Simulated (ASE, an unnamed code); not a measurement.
## Forces and charges in generalised stacking fault on (110) of a KCl-RbCl solid solution (80 atoms)

Aim: energy, forces, charges and density of states of generalised stacking fault on (110) of a KCl-RbCl solid solution (80 atoms) at a fixed geometry.

Main program and level: unnamed code; Kohn-Sham DFT, PBE, PAW (set soft_2), plane waves.

## 1. Set-up

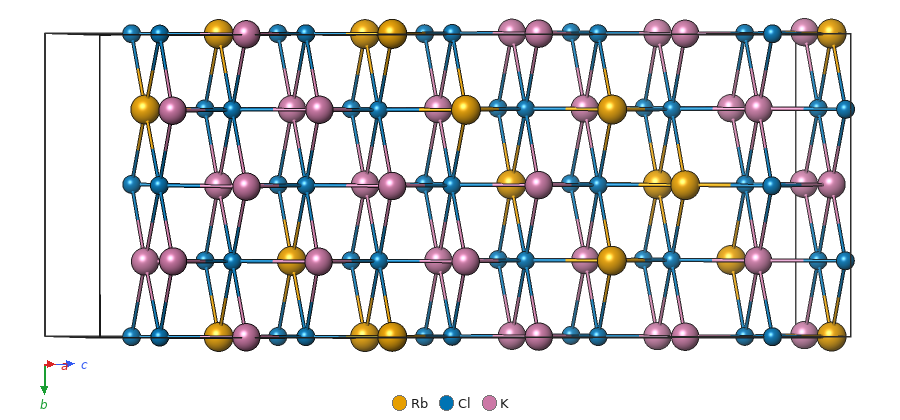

Start, viewed from the side, with the c axis across the page; rubidium orange, chlorine blue, potassium pink. Some periodic images of atoms are drawn too.

The cell holds 80 atoms: 13 Rb, 40 Cl and 27 K. Cell: a = 7.339 Å, b = 10.379 Å, c = 26.137 Å, α = 90.0°, β = 85.3°, γ = 90.0°. It derives from KCl and RbCl. CsCl-type KCl lattice (a = 3.6697 Å, the value set for the mixture), cell with z along [110], 2 x 2 x 5 periods; the third cell vector is tilted by 0.583 of [001] and lengthened by 0.1 Å, so the cell holds one fault; displaced by a Gaussian of 0.01 Å; 13 of 40 K sites given to Rb at random (lattice constant by Vegard's rule between KCl and RbCl).

Before any run, some limits are plain. The host structure and its lattice constant were typed by rule, without a check against the phase diagram.

## 2. Plane-wave single point

The electrons are solved once, with the atoms held.

input.yaml

```yaml
crystal:
  lattice:
    - [7.3394, 0.0, 0.0]
    - [0.0, 10.37948, 0.0]
    - [2.14068, 0.0, 26.0487]
  atoms:
    - { symbol: Rb, position: [0.70875, 0.00092, 0.99566] }
    - { symbol: Cl, position: [0.22043, 0.00062, 0.09925] }
    - { symbol: K, position: [0.21009, 0.99894, 0.99608] }
    - { symbol: Cl, position: [0.7223, 0.9991, 0.09992] }
    - { symbol: K, position: [0.7072, 0.49869, 0.99572] }
    - { symbol: Cl, position: [0.22253, 0.49817, 0.09923] }
    - { symbol: K, position: [0.20705, 0.49943, 0.99551] }
    - { symbol: Cl, position: [0.72401, 0.49891, 0.09929] }
    - { symbol: K, position: [0.9726, 0.25071, 0.09866] }
    - { symbol: Cl, position: [0.19323, 0.24935, 0.19882] }
    - { symbol: Rb, position: [0.47109, 0.24975, 0.0991] }
    - { symbol: Cl, position: [0.69361, 0.24953, 0.19853] }
    - { symbol: K, position: [0.94399, 0.99888, 0.19899] }
    - { symbol: Cl, position: [0.16369, 0.00132, 0.29812] }
    - { symbol: Rb, position: [0.44179, 0.00078, 0.19902] }
    - { symbol: Cl, position: [0.66328, 0.99887, 0.29884] }
    - { symbol: K, position: [0.96963, 0.74814, 0.09963] }
    - { symbol: Cl, position: [0.19091, 0.75033, 0.19914] }
    - { symbol: K, position: [0.4726, 0.75142, 0.09866] }
    - { symbol: Cl, position: [0.69316, 0.74958, 0.1989] }
    - { symbol: K, position: [0.94167, 0.50196, 0.19937] }
    - { symbol: Cl, position: [0.16272, 0.49997, 0.29846] }
    - { symbol: K, position: [0.44205, 0.50155, 0.19845] }
    - { symbol: Cl, position: [0.66364, 0.49973, 0.29901] }
    - { symbol: K, position: [0.91126, 0.24855, 0.29879] }
    - { symbol: Cl, position: [0.13332, 0.25023, 0.39814] }
    - { symbol: K, position: [0.41417, 0.24952, 0.29866] }
    - { symbol: Cl, position: [0.63153, 0.25172, 0.39778] }
    - { symbol: Rb, position: [0.88123, 0.99859, 0.39799] }
    - { symbol: Cl, position: [0.10458, 0.00269, 0.49788] }
    - { symbol: Rb, position: [0.38078, 0.00218, 0.39826] }
    - { symbol: Cl, position: [0.60513, 0.99894, 0.49801] }
    - { symbol: K, position: [0.91302, 0.74991, 0.29759] }
    - { symbol: Cl, position: [0.13218, 0.75149, 0.3978] }
    - { symbol: Rb, position: [0.41296, 0.75012, 0.2985] }
    - { symbol: Cl, position: [0.63415, 0.7496, 0.39834] }
    - { symbol: K, position: [0.88456, 0.50076, 0.39757] }
    - { symbol: Cl, position: [0.1022, 0.49905, 0.49769] }
    - { symbol: K, position: [0.3847, 0.49924, 0.39807] }
    - { symbol: Cl, position: [0.60403, 0.50026, 0.49752] }
    - { symbol: Rb, position: [0.85508, 0.24981, 0.49807] }
    - { symbol: Cl, position: [0.07436, 0.24918, 0.5978] }
    - { symbol: K, position: [0.35557, 0.25017, 0.49754] }
    - { symbol: Cl, position: [0.57675, 0.24835, 0.59776] }
    - { symbol: K, position: [0.82659, 0.99892, 0.59714] }
    - { symbol: Cl, position: [0.0484, 0.99979, 0.6969] }
    - { symbol: K, position: [0.32914, 0.99889, 0.59774] }
    - { symbol: Cl, position: [0.54505, 0.00089, 0.6967] }
    - { symbol: K, position: [0.8566, 0.75044, 0.49765] }
    - { symbol: Cl, position: [0.07524, 0.74896, 0.59783] }
    - { symbol: K, position: [0.35747, 0.75048, 0.49779] }
    - { symbol: Cl, position: [0.57502, 0.74877, 0.59786] }
    - { symbol: K, position: [0.82553, 0.49884, 0.59711] }
    - { symbol: Cl, position: [0.04652, 0.4991, 0.69631] }
    - { symbol: Rb, position: [0.32596, 0.49942, 0.59705] }
    - { symbol: Cl, position: [0.54588, 0.50057, 0.69699] }
    - { symbol: Rb, position: [0.79734, 0.25001, 0.69702] }
    - { symbol: Cl, position: [0.01574, 0.24898, 0.79682] }
    - { symbol: K, position: [0.29654, 0.24964, 0.69698] }
    - { symbol: Cl, position: [0.51892, 0.25107, 0.79683] }
    - { symbol: K, position: [0.76888, 0.00029, 0.79629] }
    - { symbol: Cl, position: [0.98779, 0.9996, 0.89657] }
    - { symbol: K, position: [0.26905, 0.00109, 0.79594] }
    - { symbol: Cl, position: [0.48942, 0.00119, 0.896] }
    - { symbol: Rb, position: [0.79482, 0.74889, 0.69675] }
    - { symbol: Cl, position: [0.01469, 0.74988, 0.79577] }
    - { symbol: K, position: [0.29874, 0.74961, 0.69764] }
    - { symbol: Cl, position: [0.51807, 0.74917, 0.79655] }
    - { symbol: Rb, position: [0.76672, 0.50013, 0.79658] }
    - { symbol: Cl, position: [0.99049, 0.50137, 0.89549] }
    - { symbol: Rb, position: [0.26924, 0.50019, 0.79643] }
    - { symbol: Cl, position: [0.49057, 0.49923, 0.89666] }
    - { symbol: K, position: [0.73685, 0.24854, 0.89646] }
    - { symbol: Cl, position: [0.96048, 0.24951, 0.99587] }
    - { symbol: K, position: [0.23967, 0.24925, 0.89615] }
    - { symbol: Cl, position: [0.45865, 0.2492, 0.99604] }
    - { symbol: K, position: [0.7397, 0.74971, 0.89558] }
    - { symbol: Cl, position: [0.95858, 0.74949, 0.99572] }
    - { symbol: Rb, position: [0.24018, 0.75033, 0.89632] }
    - { symbol: Cl, position: [0.46188, 0.75161, 0.99571] }
kpoints:
  mp_grid: { grid: [2, 1, 1] }
hamiltonian:
  xc: pbe
scf:
  occupations: { method: gaussian, width: 0.025 }
output:
  forces: true
  stress: true
  populations: true
  dos:
    method: { smearing: { sigma: 0.15 } }
    de: 0.1
    projected: { site_lists: { Cl: [Cl], K: [K], Rb: [Rb] } }
  eigenvalues: true
  write_density: true
  write_potential: true
  volumetric_format: npy
```

Run with:

```sh
dft run input.yaml --threads 8 --pin off --max-ram 15872MiB --backend cpu --events-out ev --progress --plain --runs-dir out
```

Numbers of over 12 decimals in the logs are rounded to 6 here.

The program printed:

```text
Engine: dft, aarch64-unknown-linux-gnu
Pseudopotentials: kind: paw
Pseudopotential: Rb, paw, valence charge 9, recommended cutoff 420 eV (normal), Rb.paw
Pseudopotential: Cl, paw, valence charge 7, recommended cutoff 420 eV (normal), Cl.paw
Pseudopotential: K, paw, valence charge 9, recommended cutoff 420 eV (normal), K.paw
[... 5 lines on functional and potentials left out ...]
Crystal: 80 atoms, lattice volume = 1984.368 Å³
Basis set: ecut = 420 eV, 38857 PW (Γ), exchange–correlation on 100×144×360 points (8 copies of the dense FFT grid, shifted against one another)
Bands: 400, of which v1, the nominal top of the filled ones, is band 320 counted from 1 (319 counted from 0)
Symmetry: 1 space group operations
Space group: P1 (ITA 1), of the structure as read, at distance tolerance 1.3e-4 Å
k-points: 2
[... 7 lines on functional and potentials left out ...]
Initial density: superposition of atomic densities (neutral atoms: chi_scale 0, normalization atom), corrected by the library's trained network
Initial wavefunctions: pseudopotential atomic-orbital guess
Functional: x = pbe(κ = 0.804, μ = 0.219515), c = pbe(β = 0.066725)
SCF iter   1: F=—  HF=-127320.301177 eV  |F-HF|=—  |Δ(HF+E_count)|=         —  Δρ=4.01e-4  dr2=1.08e-2  ethr=1.77e-3  ⟨swp⟩=12.5  Hψ=4870  notcnv=0  defer=33
preconditioner: auto → Resta (q_TF=auto, 2.259 Å⁻¹)  ε∞=2.9  [insulator: Δε(μ)=5.513 eV  Ē_g=14.317 eV  σ=0.025 eV  W_gap=1.00  n_scr=398 (ndim 8)  ℏωp=19.7 eV  f_vac=0.003  D(μ)=0.00/eV (n_scr^D=0)  ε∞_Penn≈2.9]
SCF iter   2: F=—  HF=-127320.276228 eV  |F-HF|=—  |Δ(HF+E_count)|=   2.49e-2  Δρ=2.18e-4  dr2=2.89e-3  ethr=1.69e-6  ⟨swp⟩=3.5  Hψ=1668  notcnv=0  defer=97
SCF iter   3: F=—  HF=-127320.275273 eV  |F-HF|=—  |Δ(HF+E_count)|=   9.55e-4  Δρ=9.86e-5  dr2=2.56e-4  ethr=4.52e-7  ⟨swp⟩=2.0  Hψ=1137  notcnv=0  defer=97
SCF iter   4: F=—  HF=-127320.275211 eV  |F-HF|=—  |Δ(HF+E_count)|=   6.26e-5  Δρ=3.59e-5  dr2=2.99e-5  ethr=4.00e-8  ⟨swp⟩=2.5  Hψ=1132  notcnv=0  defer=97
SCF iter   5: F=—  HF=-127320.273832 eV  |F-HF|=—  |Δ(HF+E_count)|=   1.38e-3  Δρ=7.05e-6  dr2=9.26e-7  ethr=4.67e-9  ⟨swp⟩=2.0  Hψ=1398  notcnv=0  defer=126
SCF iter   6: F=—  HF=-127320.273833 eV  |F-HF|=—  |Δ(HF+E_count)|=   6.97e-7  Δρ=1.87e-6  dr2=1.08e-7  ethr=1.56e-11  ⟨swp⟩=18.0  Hψ=6835  notcnv=0
SCF iter   7: F=-127320.273833 eV  HF=-127320.273833 eV  |F-HF|=2.62e-10  |Δ(HF+E_count)|=   5.21e-9  Δρ=6.83e-7  dr2=6.83e-9  ethr=1.56e-11  ⟨swp⟩=7.0  Hψ=4270  notcnv=0
SCF 1 converged in 7 iterations: F = -127320.273833 eV  dr2 = 6.83e-9
  greatest PAW one-centre occupation: 0.988 electrons in one spin orbital (limit 2), on the K atom at site 8 (counted from 0), in its partial waves of l = 0
SCF converged after 7 iterations
Free energy (F): -127320.273833 eV
Harris-Foulkes:  -127320.273833 eV  (|F-HF|=2.62e-10)
Internal energy: -127320.273833 eV  (E = F + TS)
E sigma→0 (E₀):  -127320.273833 eV
Fermi energy:    6.421014 eV
--- Per-component energies (eV) ---
  E_band       = -3488.323965
  E_kinetic    = 15944.295718
  E_local      = -27223.071094  (includes V_loc(G=0)·N_el)
  E_nonlocal   = 3740.023519
  E_hartree    = 8204.224872
  E_xc         = -9711.269165
  E_vxc        = -11218.563794  (∫ρ·V_xc dr)
  E_paw        = -81520.642495  (= ΣΔE_a)
  E_vpaw       = -1139.455619  (= ΣTr[D̂ρ^β])
  E_aug_tail   = 0.003469  (compensation charges beyond the density's cutoff)
  E_ewald      = -36753.838657
  E_smearing   = -0.000000  (= −TS)
  E_closure    = -0.000000  (closes the sum)
  Σ components = -127320.273833   (vs F -127320.273833, Δ=0.00e0)
--- Forces (eV/Å), atoms counted from 1 ---
  atom   1  Rb    -0.10855360    -0.02531882    -1.11006205
  atom   2  Cl    -0.06509774    -0.15693744     0.58072058
  atom   3  K     -0.11501894     0.00185411    -0.84371549
  atom   4  Cl     0.33966172    -0.13005042     1.10442949
  atom   5  K     -0.05981478     0.03260684    -0.78712358
  atom   6  Cl     0.01555798     0.19259254     0.64455079
  atom   7  K     -0.07501406     0.02249905    -0.75623807
  atom   8  Cl     0.14741078     0.15802392     0.65513016
  atom   9  K      0.08872998    -0.01300455     0.93197706
  atom  10  Cl    -0.20259572     0.17123054     0.13893310
  atom  11  Rb     0.20102413     0.00997406     1.32569316
  atom  12  Cl     0.18943908     0.15020887     0.16490161
  atom  13  K     -0.03205366     0.04867885    -0.00848405
  atom  14  Cl    -0.19975146     0.09089831    -0.08484633
[...]
atom  79  Rb    -0.02497528     0.02456983    -0.01978785
  atom  80  Cl    -0.13853898    -0.18072377    -0.62358830
  max |Σ_I F_I| component: 1.19e-5 eV/Å
--- Stress (GPa, compression-positive) ---
        5.185676       0.007790       0.208295
        0.007790       4.682085      -0.002948
        0.208295      -0.002948       6.431408
  P = ⅓ Tr σ = 5.4331 GPa (54.331 kbar)
--- Band table (eV) ---
  k-point 0: bands = ["-24.1645", "-24.1630", "-24.1589", "-24.1557", [... 384 levels ...], "12.0871", "12.0984", "12.1423", "12.2182", "12.2258", "12.2429", "12.2569", "12.2673", "12.2727", "12.2904", "12.3095", "12.3169"]
  k-point 1: bands = ["-24.1638", "-24.1614", "-24.1568", "-24.1507", [... 384 levels ...], "12.0980", "12.1046", "12.1361", "12.1552", "12.1711", "12.2302", "12.2432", "12.2643", "12.2742", "12.2892", "12.3255", "12.3435"]
--- Löwdin populations: 80 sites ---
  site symbol       q [e]
     0     Rb      8.1940
     1     Cl      7.6979
     2      K      8.2458
[...]
79     Cl      7.6991
  spilling = 0.004382 (of n_electrons = 640.000000)
```

Elapsed: 44 s, on 8 threads of Arm Neoverse V2, shared host; peak memory 6.8 GiB.

The column dr2 measures how far the density is from self-consistency, as an energy; F and HF (Harris–Foulkes) agree once it is small.

The run gave:

- free energy: -127320.2738 eV
- free energy per atom: -1591.5034 eV/atom
- SCF cycles: 7
- pressure: 5.433 GPa
- r.m.s. force component: 0.2531 eV/Å
- longest force: 1.484 eV/Å
- Fermi energy: 6.421 eV
- gap (highest filled to lowest empty level): 5.515 eV
- spilling of the projection: 0.004382

Neighbours are counted within 3.62 Å (Cl-K), 3.62 Å (Cl-Rb).

Length of the force by element and coordination:

```tsv
element	coordination	atoms	mean length of the force (eV/Å)	spread	least	most
Cl	all	40	0.352	0.280	0.123	1.48
Cl	7	8	0.825	0.306	0.539	1.48
Cl	8	32	0.234	0.0669	0.123	0.360
K	all	27	0.220	0.328	0.0072	0.936
K	7	6	0.830	0.0664	0.756	0.936
K	8	21	0.0453	0.0208	0.0072	0.0887
Rb	all	13	0.232	0.427	0.0237	1.34
Rb	7	2	1.23	0.113	1.12	1.34
Rb	8	11	0.0513	0.0174	0.0237	0.0768
```

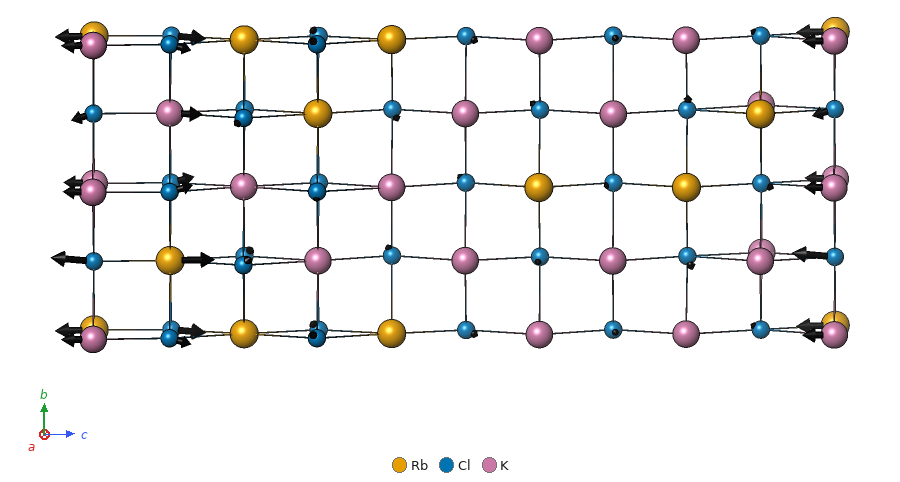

Forces as arrows; the longest in the cell is 1.48 eV/Å. Drawn is a slice 4 Å thick, seen along the normal of the bc plane.

Löwdin charges by element and coordination (they lack the spilled electrons, 0.035 e an atom on average):

```tsv
element	coordination	atoms	mean charge (e)	spread	least	most
Cl	all	40	-0.699	7.0e-4	-0.701	-0.698
Cl	7	8	-0.699	0.0011	-0.701	-0.698
Cl	8	32	-0.699	6.0e-4	-0.701	-0.698
K	all	27	0.756	0.0066	0.742	0.767
K	7	6	0.762	0.0044	0.754	0.767
K	8	21	0.754	0.0062	0.742	0.763
Rb	all	13	0.797	0.0056	0.787	0.806
Rb	7	2	0.804	0.0018	0.802	0.806
Rb	8	11	0.796	0.0051	0.787	0.804
```

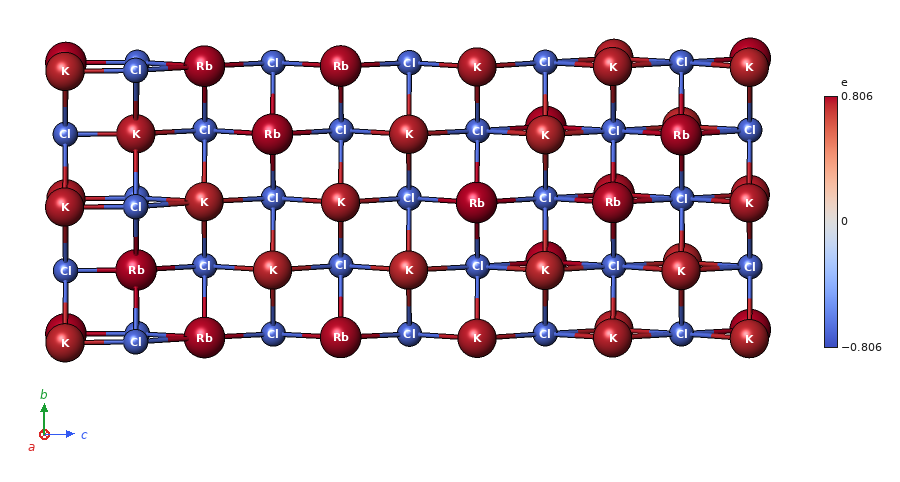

Atoms coloured by Löwdin charge. Drawn is a slice 4 Å thick, seen along the normal of the bc plane.

States in the cell by windows of 1 eV, zero at the Fermi level; the larger projections on atomic orbitals stand beside the total:

```tsv
from (eV)	to (eV)	total	Cl p	K s	Rb p	K p
-14	-13	78.5	0.4	0.0	0.1	73.0
-13	-12	0.0	0.0	0.0	0.0	0.0
-12	-11	50.4	1.2	0.1	48.1	0.2
-11	-10	27.6	0.5	0.0	26.6	0.1
-10	-6	0.0	0.0	0.0	0.0	0.0
-6	-5	0.2	0.2	0.0	0.0	0.0
-5	-4	74.4	68.9	2.4	0.6	0.6
-4	-3	138.4	133.2	0.9	1.2	0.7
-3	-2	26.9	26.5	0.0	0.1	0.0
-2	2	0.0	0.0	0.0	0.0	0.0
2	3	1.0	0.0	0.6	0.0	0.0
3	4	16.0	0.2	4.0	0.0	0.0
4	5	61.1	1.5	12.2	0.1	0.1
```

Between -26 and -14 eV lie 164 more states.

The stored curve holds about 560 of the 640 electrons; the rest, give or take the few that broadening carries across the Fermi level, lie in deeper levels below its range.

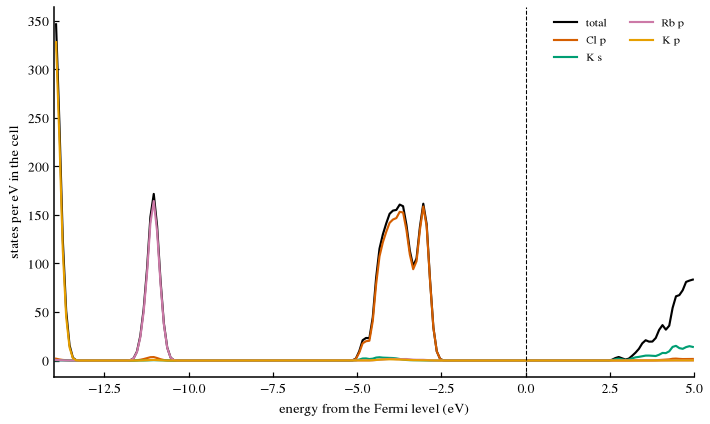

Total and projected density of states, with the broadening of the input.

The levels nearest the highest filled one (over half full), pooled over k-points and spins:

```tsv
level less the highest filled one (eV)	occupation
-0.104	2
-0.0853	2
-0.0321	2
-0.031	2
-0.015	2
0	2
5.52	0
5.96	0
6.09	0
6.18	0
6.26	0
6.29	0
```

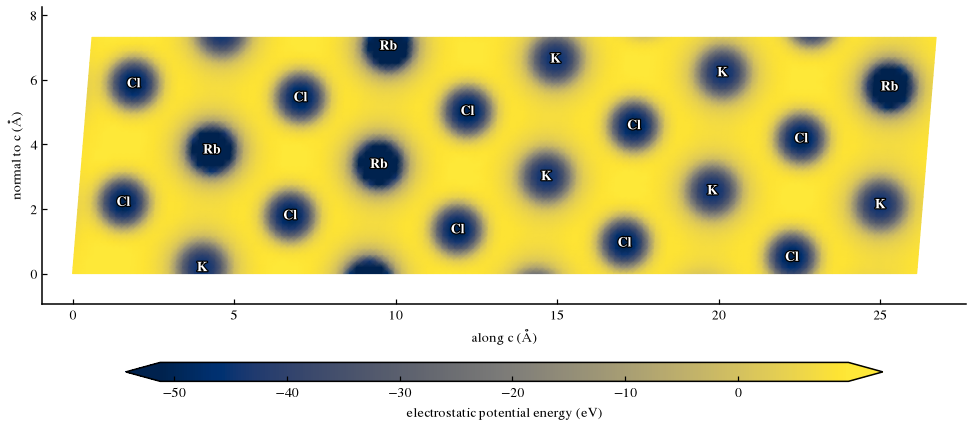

Electrostatic potential energy in the ca plane at fractional y = 0.000, with atoms of Rb and Cl and K within 0.2 Å of it. With pseudopotentials it is smooth inside the atoms' cores, unlike the true potential. The map starts off the cell's origin, so that atoms lie inside it.

[end of part 1 of 2]

[Logs are printed without paths, hosts, clocks, repeated set-up lines and the standing remarks that a program may print on its own settings, such as how far it seeks lower states.]

[Hosts, paths, dates, database ids (printed as entryN), source tags and the programs' standing remarks are cut or masked in the printed files.]
